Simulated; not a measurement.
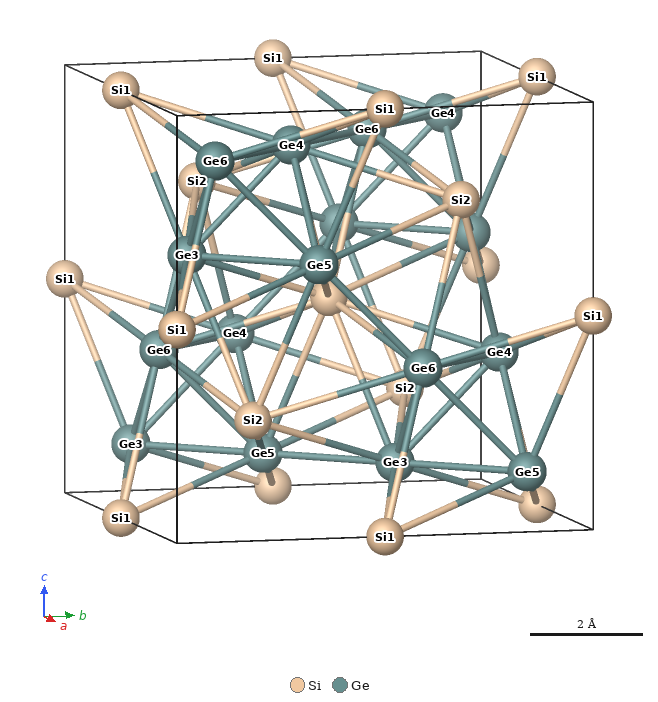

Fig. 1: The input geometry (ball-and-stick view of the cell 4 times as large as that of the calculation, set on its symmetry axes, seen slightly off an axis; atoms are numbered from 1 in the order of the input).

# Single-point calculation of Ge2Si

- system: Ge2Si (6 atoms in the cell)
- method: DFT, PBE, plane waves, PAW, no spin polarisation

The structure was made by swapping elements on the sites of another compound; it need not be a known phase. Figures and captions count atoms from 1; the log counts them from 0 in places.

**Input**
```yaml
crystal:
  lattice:
    - [0.0, 3.8697374164, 3.8697374164]
    - [3.8697374164, 0.0, 3.8697374164]
    - [3.8697374164, 3.8697374164, 0.0]
  atoms:
    - { symbol: Si, position: [0.5, 0.5, 0.5] }
    - { symbol: Si, position: [0.75, 0.75, 0.75] }
    - { symbol: Ge, position: [0.125, 0.125, 0.125] }
    - { symbol: Ge, position: [0.625, 0.125, 0.125] }
    - { symbol: Ge, position: [0.125, 0.125, 0.625] }
    - { symbol: Ge, position: [0.125, 0.625, 0.125] }
basis:
  ecutwfc: 420
kpoints:
  mp_grid: { grid: [8, 8, 8] }
hamiltonian:
  xc: pbe
scf:
  occupations: { method: gaussian, width: 0.1 }
  n_extra_bands: 32
output:
  forces: true
  eigenvalues: true
  stress: true
```

Machine: 1 thread of Intel Xeon (Granite Rapids), 192 GiB of memory available, shared host.

Run as:
```bash
dft run input.yaml --threads 1 --pin off --max-ram 2560MiB --backend cpu --events-out ev --progress --plain --runs-dir out
```

**The program's output**
```
scf.n_extra_bands = 32 over 32 filled bands (N_el = 64.0): the run solves 64 bands
Engine: dft, x86_64-unknown-linux-gnu
Pseudopotentials: kind: paw
Pseudopotential: Si, paw, valence charge 4, recommended cutoff 420 eV (normal), Si.paw
Pseudopotential: Ge, paw, valence charge 14, recommended cutoff 420 eV (normal), Ge.paw
Functional definition: PBE
  parameter kappa = 0.804
  parameter beta = 0.06672455060314922
  exchange = pbe_x(kappa = kappa, mu = beta*pi^2/3)
  correlation = pbe_c(beta = beta)
Crystal: 6 atoms, lattice volume = 115.898 Å³
Basis set: ecut = 420 eV, 2229 PW (Γ), exchange–correlation on 80×80×80 points (8 copies of the dense FFT grid, shifted against one another)
Bands: 64, of which v1, the nominal top of the filled ones, is band 32 counted from 1 (31 counted from 0)
Symmetry: 48 space group operations
Space group: Fd-3m (ITA 227), of the structure as read, at distance tolerance 4.9e-5 Å
k-points: 29 of 512
Non-local potential: Si, projectors of the file, l = 0: 2, l = 1: 2, l = 2: 2
Non-local potential: Ge, projectors of the file, l = 0: 2, l = 1: 2, l = 2: 3, l = 3: 1
PAW form: soft (Blöchl's): semilocal exchange-correlation on the pseudo side does not see the compensation charge
PAW one-centre angular grid: Si, 110 points (default); XC on 64 Gauss nodes
PAW one-centre angular grid: Ge, 590 points (default); XC on 64 Gauss nodes
Initial density: superposition of atomic densities (neutral atoms: chi_scale 0, normalization atom), corrected by the library's trained network
Initial wavefunctions: pseudopotential atomic-orbital guess
Functional: x = pbe(κ = 0.804, μ = 0.2195149727645171), c = pbe(β = 0.06672455060314922)
SCF iter   1: F=—  HF=-18447.529540 eV  |F-HF|=—  |Δ(HF+E_count)|=         —  Δρ=1.59e-3  dr2=6.70e-3  ethr=1.77e-3  ⟨swp⟩=5.2  Hψ=7584  notcnv=0  defer=470
preconditioner: auto → Kerker (q_TF=auto, 2.471 Å⁻¹)  [metal: Δε(μ)=0.033 eV  Ē_g=26.818 eV  σ=0.100 eV  W_gap=0.18  n_scr=26 (ndim 8)  ℏωp=27.6 eV  f_vac=0.000  D(μ)=2.44/eV (n_scr^D=14)]
SCF iter   2: F=—  HF=-18447.527938 eV  |F-HF|=—  |Δ(HF+E_count)|=   1.60e-3  Δρ=8.66e-4  dr2=2.14e-3  ethr=1.05e-5  ⟨swp⟩=1.1  Hψ=2148  notcnv=0  defer=495
SCF iter   3: F=—  HF=-18447.527717 eV  |F-HF|=—  |Δ(HF+E_count)|=   2.21e-4  Δρ=1.91e-4  dr2=1.86e-5  ethr=3.35e-6  ⟨swp⟩=2.1  Hψ=1511  notcnv=0  defer=495
SCF iter   4: F=—  HF=-18447.527672 eV  |F-HF|=—  |Δ(HF+E_count)|=   4.52e-5  Δρ=6.71e-5  dr2=5.70e-6  ethr=2.90e-8  ⟨swp⟩=2.0  Hψ=2080  notcnv=0  defer=495
SCF iter   5: F=—  HF=-18447.527672 eV  |F-HF|=—  |Δ(HF+E_count)|=   5.07e-7  Δρ=2.75e-5  dr2=1.00e-6  ethr=8.91e-9  ⟨swp⟩=2.3  Hψ=2094  notcnv=0  defer=495
SCF iter   6: F=-18447.527672 eV  HF=-18447.527672 eV  |F-HF|=1.04e-8  |Δ(HF+E_count)|=   3.32e-7  Δρ=4.82e-6  dr2=3.36e-8  ethr=1.56e-10  ⟨swp⟩=11.6  Hψ=11435  notcnv=0
SCF 1 converged in 6 iterations: F = -18447.527672 eV  dr2 = 3.36e-8
  greatest PAW one-centre occupation: 0.998 electrons in one spin orbital (limit 2), on the Ge atom at site 5 (counted from 0), in its partial waves of l = 2
```

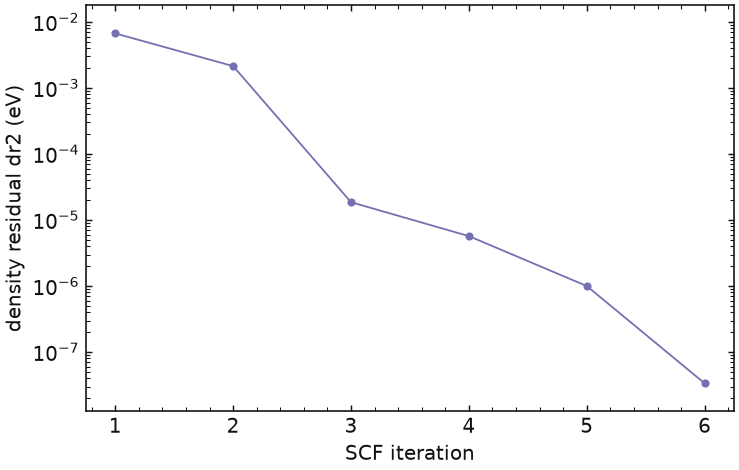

Fig. 2: Convergence of the self-consistent field: density residual dr2 against the SCF iteration. The residual falls at every step.

```
SCF converged after 6 iterations
Free energy (F): -18447.527672 eV
Harris-Foulkes:  -18447.527672 eV  (|F-HF|=1.04e-8)
Internal energy: -18447.515352 eV  (E = F + TS)
E sigma→0 (E₀):  -18447.521512 eV
Entropy (-TS):   -0.012320 eV (-2.053 meV/atom)
Fermi energy:    9.560538 eV
--- Per-component energies (eV) ---
  E_band       = -501.723365
  E_kinetic    = 513.907960
  E_local      = -10251.498059  (includes V_loc(G=0)·N_el)
  E_nonlocal   = 1713.788732
  E_hartree    = 4550.164803
  E_xc         = -410.937085
  E_vxc        = -348.897714  (∫ρ·V_xc dr)
  E_paw        = -9089.078045  (= ΣΔE_a)
  E_vpaw       = -1229.357319  (= ΣTr[D̂ρ^β])
  E_aug_tail   = 0.001420  (compensation charges beyond the density's cutoff)
  E_ewald      = -5473.865079
  E_smearing   = -0.012320  (= −TS)
  E_closure    = 0.000000  (closes the sum)
  Σ components = -18447.527672   (vs F -18447.527672, Δ=0.00e0)
--- Forces (eV/Å), atoms counted from 1 ---
  atom   1  Si    -0.00000000     0.00000000     0.00000000
  atom   2  Si    -0.00000000     0.00000000     0.00000000
  atom   3  Ge     0.00000000    -0.00000000    -0.00000000
  atom   4  Ge     0.00000000    -0.00000000    -0.00000000
  atom   5  Ge     0.00000000     0.00000000     0.00000000
  atom   6  Ge     0.00000000    -0.00000000     0.00000000
  max |Σ_I F_I| component: 6.01e-17 eV/Å
--- Stress (GPa, compression-positive) ---
       -0.007361       0.000000       0.000000
        0.000000      -0.007361      -0.000000
       -0.000000       0.000000      -0.007361
  P = ⅓ Tr σ = -0.0074 GPa (-0.074 kbar)
--- Band table (eV; the first three rows and the last of 29) ---
  k-point 0: bands = ["-15.3252", "-15.2602", "-15.2602", "-15.2602", "-15.2570", "-15.2570", "-15.1659", "-15.1659", "-15.1659", "-15.1102", "-15.1102", "-15.1102", "-15.1035", "-15.1035", "-15.0871", "-15.0871", "-15.0871", "-15.0281", "-15.0281", "-15.0281", "-3.4972", "3.0572", "3.0805", "3.3560", "3.3560", "3.3560", "4.9898", "5.2343", "5.2343", "5.2343", "7.7717", "7.7717", "8.0873", "8.0873", "8.0873", "13.7321", "13.7321", "13.7321", "16.1848", "16.1848", "16.1848", "18.1078", "18.4253", "18.4253", "18.4253", "19.1956", "19.1956", "19.5527", "19.5527", "19.5527", "22.2024", "22.2024", "22.6782", "22.6782", "22.6782", "24.1275", "24.1275", "24.2703", "24.2703", "24.2703", "25.8330", "25.8330", "25.8330", "26.4765"]
  k-point 1: bands = ["-15.3193", "-15.2583", "-15.2579", "-15.2579", "-15.2506", "-15.2506", "-15.1658", "-15.1640", "-15.1640", "-15.1118", "-15.1118", "-15.1102", "-15.1046", "-15.1046", "-15.0946", "-15.0877", "-15.0877", "-15.0356", "-15.0356", "-15.0281", "-3.3919", "1.9734", "2.8202", "3.2349", "3.2349", "4.0823", "4.7484", "5.4387", "5.4387", "6.1756", "7.1039", "7.1039", "8.6312", "9.0924", "9.0924", "12.8841", "13.4947", "13.4947", "15.3677", "15.3677", "16.2269", "18.1300", "18.7299", "18.7869", "18.7869", "19.1972", "19.1972", "19.4280", "20.0059", "20.0059", "21.1201", "21.1201", "21.6661", "23.1072", "23.1072", "23.7227", "23.7227", "23.8155", "24.3985", "24.3985", "25.3060", "25.3952", "25.3952", "25.6966"]
  k-point 2: bands = ["-15.3050", "-15.2559", "-15.2559", "-15.2509", "-15.2284", "-15.2284", "-15.1657", "-15.1585", "-15.1585", "-15.1183", "-15.1183", "-15.1156", "-15.1103", "-15.1060", "-15.1060", "-15.0909", "-15.0909", "-15.0550", "-15.0550", "-15.0281", "-3.0824", "0.6755", "2.5326", "3.0190", "3.0190", "4.0695", "5.1361", "5.5807", "5.5807", "7.0612", "7.0612", "7.9743", "9.8614", "10.4408", "10.4408", "11.3491", "12.3856", "12.3856", "14.8693", "14.8693", "16.3338", "16.5406", "18.3371", "18.3371", "18.7537", "19.1312", "19.1312", "19.4700", "19.4700", "19.6035", "21.1904", "21.2895", "21.2895", "22.3777", "22.3777", "22.7274", "23.7410", "23.7410", "24.1366", "24.5022", "24.5022", "25.7135", "26.0532", "26.0532"]
  k-point 28: bands = ["-15.2381", "-15.2381", "-15.2341", "-15.2341", "-15.1762", "-15.1762", "-15.1678", "-15.1678", "-15.1430", "-15.1430", "-15.1404", "-15.1404", "-15.1233", "-15.1233", "-15.1085", "-15.1085", "-15.0922", "-15.0922", "-15.0780", "-15.0780", "-1.2416", "-1.2416", "0.7232", "0.7232", "3.9532", "3.9532", "5.7492", "5.7492", "9.3797", "9.3797", "9.5625", "9.5625", "9.8062", "9.8062", "10.7800", "10.7800", "13.4152", "13.4152", "13.6400", "13.6400", "14.0482", "14.0482", "14.6993", "14.6993", "16.8948", "16.8948", "17.5381", "17.5381", "19.9338", "19.9338", "20.7773", "20.7773", "23.7418", "23.7418", "23.9375", "23.9375", "24.6976", "24.6976", "24.7645", "24.7645", "25.8945", "25.8945", "27.3679", "27.3679"]
```

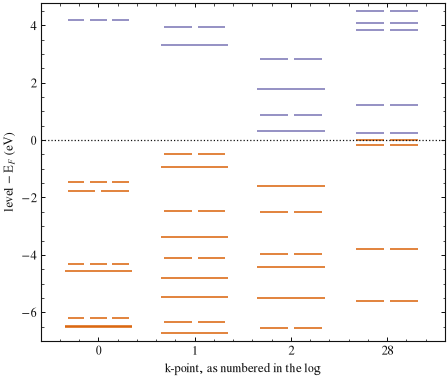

Fig. 3: Kohn–Sham levels near the Fermi level (dotted) at the few k-points that the log prints; levels within 0.02 eV of each other stand side by side. The system is metallic on the full mesh.

**Summary**

- outcome: converged
- space group (tolerance 0.01 Å): Fd-3m (227)
- electrons treated: 64
- free energy: −18447.5277 eV
- Fermi energy: 9.561 eV
- gap on the k-point mesh: none (metallic)
- pressure: −0.01 GPa
- largest force (length of the vector): under 0.001 eV/Å
- wall time: 5 s
- peak memory: 0.5 GiB

**Remarks**

Settings chosen away from the usual ones: scf.n_extra_bands set to 32.
